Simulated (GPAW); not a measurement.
**A GW run on PbO (honeycomb monolayer) in GPAW, with inputs changed**

A base run on PbO (honeycomb monolayer), then changed inputs.

Method: LDA and many-body steps on it, plane waves, in GPAW 26.7.0.

**1. Starting point**

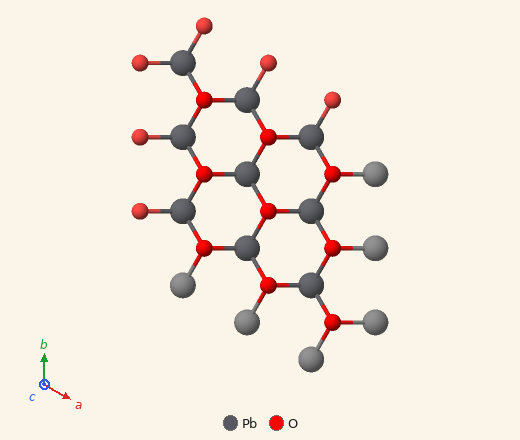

The cell as given, from above (lead dark grey, oxygen red). 3×3×1 cells are drawn. Some periodic images of atoms are drawn too.

The cell holds 2 atoms: 1 Pb and 1 O. Cell: a = 3.440 Å, b = 3.440 Å, c = 11.400 Å, α = 90.0°, β = 90.0°, γ = 120.0°. Vacuum lies along c.

Structure file:

```
Pb O
1.0
     3.44046    0.00000    0.00000
    -1.72023    2.97952    0.00000
     0.00000    0.00000   11.40000
Pb O
1 1
Direct
  0.33333 0.66667 0.45656
  0.66667 0.33333 0.54346
```

The structure was relaxed with LDA. The runs that relaxed it are not among those shown. Spin-orbit coupling is left out unless a step names it.

**2. Base**

This step: GPAW 26.7.0; G0W0 on LDA, plane waves, PAW.

Now the one-shot GW correction: screening in the RPA, then the self-energy of the levels asked for.

File run.py:

```python
import json
import numpy as np
from gpaw.mpi import world
from gpaw.response.g0w0 import G0W0

gw = G0W0('full.gpw',
    filename='gw',
    kpts=[0, 6],
    bands=(8, 12),
    ecut=40,
    nbands=67,
    truncation='2D',
    integrate_gamma='sphere',
    q0_correction=True,
    frequencies={'type': 'nonlinear', 'domega0': 0.15, 'omega2': 15.0},
    eta=0.1,
    nblocksmax=True)
gw.calculate()
res = {mode: {k: v for k, v in r.items() if k != 'sigma_eskwn'}
       for mode, r in gw.all_results.items()}

if world.rank == 0:
    with open('result.json', 'w') as f:
        json.dump(res, f, default=lambda x: x.tolist())
```

Command:

```
> mpirun -n 4 gpaw python run.py
```

Numbers of over 12 decimals in the logs are rounded to 6 here.

The program printed:

```text
Using integrator: PointIntegrator
NonLinearFrequencyDescriptor(from 0.000 to 55.408 eV, 147 points)
Nonperiodic BCs:  [False False  True]
Using integrator: PointIntegrator
NonLinearFrequencyDescriptor(from 0.000 to 55.408 eV, 147 points)
Nonperiodic BCs:  [False False  True]
Applying analytical 2D correction to W:
    Evaluating Gamma point contribution to W on a 15x15x1 grid
  ___  _ _ _
 |   || | | |
 | | || | | |
 |__ ||_____|
 |___|

BZ k-points: Symmetries present (total): 6

  [... matrices ...]
81 k-points: 9 x 9 x 1 Monkhorst-Pack grid
12 k-points in the irreducible part of the Brillouin zone
       k-points in crystal coordinates                weights
   0:     0.00000000    0.00000000    0.00000000          1/81
   1:     0.11111111    0.00000000    0.00000000          6/81
   2:     0.22222222   -0.11111111    0.00000000          6/81
   3:     0.22222222    0.00000000    0.00000000          6/81
   4:     0.33333333   -0.11111111    0.00000000         12/81
   5:     0.33333333    0.00000000    0.00000000          6/81
   6:     0.33333333    0.33333333    0.00000000          2/81
   7:     0.44444444   -0.22222222    0.00000000          6/81
   8:     0.44444444   -0.11111111    0.00000000         12/81
   9:     0.44444444    0.00000000    0.00000000          6/81
          ...
  11:     0.44444444    0.44444444    0.00000000          6/81

Distributing spins, k-points and bands (1 x 2 x 4) over 1 process
Number of blocks: 4

Quasi particle states:
k-points (IBZ indices): [0, 6]
Band range: (8, 12)
  [... matrices ...]
Computational parameters:
Plane wave cut-off: 40 eV
Number of bands: 67
Coulomb cutoff: 2D
Broadening: 0.1 eV

fxc modes: GW
Kernel: RPA
Using full-frequency real axis integration
Summing all q:

Calculating screened Coulomb potential
2D Coulomb truncation
NonLinearFrequencyDescriptor(from 0.000 to 55.408 eV, 147 points)
Removing empty qpoint cache files...

Calculating chi0 body with:
    Ground state adapter containing:
    Number of spins: 1
    Number of kpoints: 81
    Number of irreducible kpoints: 12
    Number of completely occupied states: 10
    Number of partially occupied states: 10
    Occupied states memory: 4.2724609375 M / cpu

    Linear response parametrization:
    q_c: [0.0, 0.0, 0.0]
    Number of frequency points: 147
    Planewave cutoff: 40.0
    Number of bands: 67
    Number of planewaves: 65
    Broadening (eta): 0.1
    comm.size: 4
    kncomm.size: 1
    blockcomm.size: 4

    Memory estimate of potentially large arrays:
        chi0_wGG: 2.369213 M / cpu
Integrating chi0 body.

Symmetries of q_c:
    Direct symmetries (Uq -> q): 6
    Indirect symmetries (TUq -> q): 6
In total 12 allowed symmetries.

  [... matrices ...]
12 groups of equivalent kpoints. 85.185185% reduction.

Integral kind: spectral function
Integrating chi0 head and wings.

Symmetries of q_c:
    Direct symmetries (Uq -> q): 6
    Indirect symmetries (TUq -> q): 6
In total 12 allowed symmetries.

  [... matrices ...]
12 groups of equivalent kpoints. 85.185185% reduction.

Integral kind: spectral function wings

Calculating chi0 body with:
    Ground state adapter containing:
    Number of spins: 1
    Number of kpoints: 81
    Number of irreducible kpoints: 12
    Number of completely occupied states: 10
    Number of partially occupied states: 10
    Occupied states memory: 4.2724609375 M / cpu

[... the further q-points ...]

Results:
f:      Occupation numbers
eps:     KS-eigenvalues [eV]
vxc:     KS vxc [eV]
exx:     Exact exchange [eV]
sigma:   Self-energies [eV]
dsigma:  Self-energy derivatives
Z:       Renormalization factors
qp:      QP-energies [eV]

k-point 0 (0): (0.000, 0.000, 0.000)                GW
band       f     eps     vxc     exx   sigma  dsigma       Z      qp
                                                                   GW
   8   1.000  -4.006 -21.029 -25.495   4.137  -0.430   0.699  -4.236
   9   1.000  -3.216 -18.469 -23.017   3.928  -0.441   0.694  -3.646
  10   0.000  -0.651 -10.497  -6.816  -2.181  -0.235   0.810   0.563
  11   0.000   3.066  -3.465  -1.711  -1.327  -0.148   0.871   3.439

k-point 1 (6): (0.333, 0.333, 0.000)                GW
band       f     eps     vxc     exx   sigma  dsigma       Z      qp
                                                                   GW
   8   1.000  -4.528 -18.707 -24.075   4.715  -0.539   0.650  -4.952
   9   1.000  -2.685 -17.630 -20.064   2.111  -0.323   0.756  -2.929
  10   0.000   1.002 -14.734 -10.788  -2.018  -0.303   0.767   2.481
  11   0.000   2.096 -13.140  -8.881  -2.398  -0.327   0.753   3.498
```

It took 53 s on 4 MPI ranks of Arm Neoverse V2, shared host; peak memory 1.9 GiB.

This step gave:

- G0W0 gap on the points computed: 3.493 eV
- least direct G0W0 gap on the computed points: 4.209 eV
- Z at the valence top: 0.7559
- Z at the conduction bottom: 0.8096
- starting gap on the mesh: 2.034 eV
- k of the valence top: 0.3333, 0.3333, 0
- k of the conduction bottom: 0, 0, 0

The gap on the mesh goes from 2.03 eV to 3.49 eV, a correction of +1.46 eV.

**3. Fewer bands**

run.py: that of step 2 with these lines changed.

```diff
@@ -10,3 +10,3 @@
     ecut=40,
-    nbands=67,
+    nbands=14,
     truncation='2D',
```

Command:

```
> mpirun -n 4 gpaw python run.py
```

The program printed:

```text
Using integrator: PointIntegrator
NonLinearFrequencyDescriptor(from 0.000 to 26.946 eV, 104 points)
Nonperiodic BCs:  [False False  True]
Using integrator: PointIntegrator
NonLinearFrequencyDescriptor(from 0.000 to 26.946 eV, 104 points)
Nonperiodic BCs:  [False False  True]
Applying analytical 2D correction to W:
    Evaluating Gamma point contribution to W on a 15x15x1 grid
  ___  _ _ _
 |   || | | |
 | | || | | |
 |__ ||_____|
 |___|

BZ k-points: Symmetries present (total): 6

  [... matrices ...]
81 k-points: 9 x 9 x 1 Monkhorst-Pack grid
12 k-points in the irreducible part of the Brillouin zone
       k-points in crystal coordinates                weights
   0:     0.00000000    0.00000000    0.00000000          1/81
   1:     0.11111111    0.00000000    0.00000000          6/81
   2:     0.22222222   -0.11111111    0.00000000          6/81
[...]
9:     0.44444444    0.00000000    0.00000000          6/81
          ...
  11:     0.44444444    0.44444444    0.00000000          6/81

Distributing spins, k-points and bands (1 x 2 x 4) over 1 process
Number of blocks: 4

Quasi particle states:
k-points (IBZ indices): [0, 6]
Band range: (8, 12)
  [... matrices ...]
Computational parameters:
Plane wave cut-off: 40 eV
Number of bands: 14
Coulomb cutoff: 2D
Broadening: 0.1 eV

fxc modes: GW
Kernel: RPA
Using full-frequency real axis integration
Summing all q:

Calculating screened Coulomb potential
2D Coulomb truncation
NonLinearFrequencyDescriptor(from 0.000 to 26.946 eV, 104 points)
Removing empty qpoint cache files...

Calculating chi0 body with:
    Ground state adapter containing:
    Number of spins: 1
    Number of kpoints: 81
    Number of irreducible kpoints: 12
    Number of completely occupied states: 10
[...]
q_c: [0.0, 0.0, 0.0]
    Number of frequency points: 104
    Planewave cutoff: 40.0
    Number of bands: 14
    Number of planewaves: 65
    Broadening (eta): 0.1
    comm.size: 4
    kncomm.size: 1
    blockcomm.size: 4

    Memory estimate of potentially large arrays:
        chi0_wGG: 1.676178 M / cpu
Integrating chi0 body.

Symmetries of q_c:
    Direct symmetries (Uq -> q): 6
    Indirect symmetries (TUq -> q): 6
In total 12 allowed symmetries.

  [... matrices ...]
12 groups of equivalent kpoints. 85.185185% reduction.

Integral kind: spectral function
Integrating chi0 head and wings.

Symmetries of q_c:
    Direct symmetries (Uq -> q): 6
    Indirect symmetries (TUq -> q): 6
In total 12 allowed symmetries.

  [... matrices ...]
12 groups of equivalent kpoints. 85.185185% reduction.

Integral kind: spectral function wings

Calculating chi0 body with:
    Ground state adapter containing:
    Number of spins: 1
    Number of kpoints: 81
    Number of irreducible kpoints: 12
    Number of completely occupied states: 10
    Number of partially occupied states: 10
    Occupied states memory: 4.2724609375 M / cpu

[... the further q-points ...]

Results:
f:      Occupation numbers
eps:     KS-eigenvalues [eV]
vxc:     KS vxc [eV]
exx:     Exact exchange [eV]
sigma:   Self-energies [eV]
dsigma:  Self-energy derivatives
Z:       Renormalization factors
qp:      QP-energies [eV]

k-point 0 (0): (0.000, 0.000, 0.000)                GW
band       f     eps     vxc     exx   sigma  dsigma       Z      qp
                                                                   GW
   8   1.000  -4.006 -21.029 -25.495   4.285  -0.471   0.680  -4.129
   9   1.000  -3.216 -18.469 -23.017   4.196  -0.481   0.675  -3.454
  10   0.000  -0.651 -10.497  -6.816  -1.244  -0.222   0.818   1.342
[...]
k-point 1 (6): (0.333, 0.333, 0.000)                GW
band       f     eps     vxc     exx   sigma  dsigma       Z      qp
                                                                   GW
[...]
10   0.000   1.002 -14.734 -10.788  -1.107  -0.306   0.766   3.175
  11   0.000   2.096 -13.140  -8.881  -1.286  -0.321   0.757   4.347
```

The job ended after 20 s (4 MPI ranks; peak memory 1.9 GiB; 78 s of CPU time).

Numbers from this step:

* G0W0 gap on the points computed: 3.972 eV
* least direct G0W0 gap on the computed points: 4.796 eV
* Z at the valence top: 0.7422
* Z at the conduction bottom: 0.8180
* starting gap on the mesh: 2.034 eV
* k of the valence top: 0.3333, 0.3333, 0
* k of the conduction bottom: 0, 0, 0

**4. Low response cutoff**

run.py: that of step 3 with these lines changed.

```diff
@@ -9,4 +9,4 @@
     bands=(8, 12),
-    ecut=40,
-    nbands=14,
+    ecut=10,
+    nbands=67,
     truncation='2D',
```

Command:

```
> mpirun -n 4 gpaw python run.py
```

The program printed:

```text
Using integrator: PointIntegrator
NonLinearFrequencyDescriptor(from 0.000 to 55.408 eV, 147 points)
Nonperiodic BCs:  [False False  True]
Using integrator: PointIntegrator
NonLinearFrequencyDescriptor(from 0.000 to 55.408 eV, 147 points)
Nonperiodic BCs:  [False False  True]
Applying analytical 2D correction to W:
    Evaluating Gamma point contribution to W on a 15x15x1 grid
  ___  _ _ _
 |   || | | |
 | | || | | |
 |__ ||_____|
 |___|

BZ k-points: Symmetries present (total): 6

  [... matrices ...]
81 k-points: 9 x 9 x 1 Monkhorst-Pack grid
12 k-points in the irreducible part of the Brillouin zone
       k-points in crystal coordinates                weights
   0:     0.00000000    0.00000000    0.00000000          1/81
   1:     0.11111111    0.00000000    0.00000000          6/81
   2:     0.22222222   -0.11111111    0.00000000          6/81
[...]
9:     0.44444444    0.00000000    0.00000000          6/81
          ...
  11:     0.44444444    0.44444444    0.00000000          6/81

Distributing spins, k-points and bands (1 x 2 x 4) over 2 processes
Number of blocks: 2

Quasi particle states:
k-points (IBZ indices): [0, 6]
Band range: (8, 12)
  [... matrices ...]
Computational parameters:
Plane wave cut-off: 10 eV
Number of bands: 67
Coulomb cutoff: 2D
Broadening: 0.1 eV

fxc modes: GW
Kernel: RPA
Using full-frequency real axis integration
Summing all q:

Calculating screened Coulomb potential
2D Coulomb truncation
NonLinearFrequencyDescriptor(from 0.000 to 55.408 eV, 147 points)
Removing empty qpoint cache files...

Calculating chi0 body with:
    Ground state adapter containing:
    Number of spins: 1
    Number of kpoints: 81
    Number of irreducible kpoints: 12
    Number of completely occupied states: 10
[...]
q_c: [0.0, 0.0, 0.0]
    Number of frequency points: 147
    Planewave cutoff: 10.0
    Number of bands: 67
    Number of planewaves: 5
    Broadening (eta): 0.1
    comm.size: 4
    kncomm.size: 2
    blockcomm.size: 2

    Memory estimate of potentially large arrays:
        chi0_wGG: 0.028038 M / cpu
Integrating chi0 body.

Symmetries of q_c:
    Direct symmetries (Uq -> q): 6
    Indirect symmetries (TUq -> q): 6
In total 12 allowed symmetries.

  [... matrices ...]
12 groups of equivalent kpoints. 85.185185% reduction.

Integral kind: spectral function
Integrating chi0 head and wings.

Symmetries of q_c:
    Direct symmetries (Uq -> q): 6
    Indirect symmetries (TUq -> q): 6
In total 12 allowed symmetries.

  [... matrices ...]
12 groups of equivalent kpoints. 85.185185% reduction.

Integral kind: spectral function wings

Calculating chi0 body with:
    Ground state adapter containing:
    Number of spins: 1
    Number of kpoints: 81
    Number of irreducible kpoints: 12
    Number of completely occupied states: 10
    Number of partially occupied states: 10
    Occupied states memory: 4.2724609375 M / cpu

[... the further q-points ...]

Results:
f:      Occupation numbers
eps:     KS-eigenvalues [eV]
vxc:     KS vxc [eV]
exx:     Exact exchange [eV]
sigma:   Self-energies [eV]
dsigma:  Self-energy derivatives
Z:       Renormalization factors
qp:      QP-energies [eV]

k-point 0 (0): (0.000, 0.000, 0.000)                GW
band       f     eps     vxc     exx   sigma  dsigma       Z      qp
                                                                   GW
   8   1.000  -4.006 -21.029 -25.495   2.879  -0.308   0.764  -5.219
   9   1.000  -3.216 -18.469 -23.017   2.808  -0.329   0.752  -4.525
  10   0.000  -0.651 -10.497  -6.816  -2.069  -0.219   0.820   0.672
[...]
k-point 1 (6): (0.333, 0.333, 0.000)                GW
band       f     eps     vxc     exx   sigma  dsigma       Z      qp
                                                                   GW
[...]
10   0.000   1.002 -14.734 -10.788  -2.064  -0.251   0.800   2.507
  11   0.000   2.096 -13.140  -8.881  -2.345  -0.288   0.776   3.582
```

Elapsed: 45 s, on 4 MPI ranks; peak memory 1.9 GiB; 3 min of CPU time.

This step gave:

```yaml
g0w0_gap_on_the_points_computed: 3.856 eV
least_direct_g0w0_gap_on_the_computed_points: 5.197 eV
z_at_the_valence_top: 0.7985
z_at_the_conduction_bottom: 0.8203
starting_gap_on_the_mesh: 2.034 eV
k_of_the_valence_top: 0.3333, 0.3333, 0
k_of_the_conduction_bottom: 0, 0, 0
```

(Continued in part 2 of 2.)

[Paths, hosts, dates, memory and timing lines, banners, echoed tables and standing remarks are left out of the program output.]

[Logs are printed without paths, hosts, clocks, repeated set-up lines and the standing remarks that a program may print on its own settings, such as how far it seeks lower states.]

[Runs of the session that timed out or met a known fault of the program may be left out.]

[Hosts, paths, dates, database ids (printed as entryN), source tags and the programs' standing remarks are cut or masked in the printed files.]
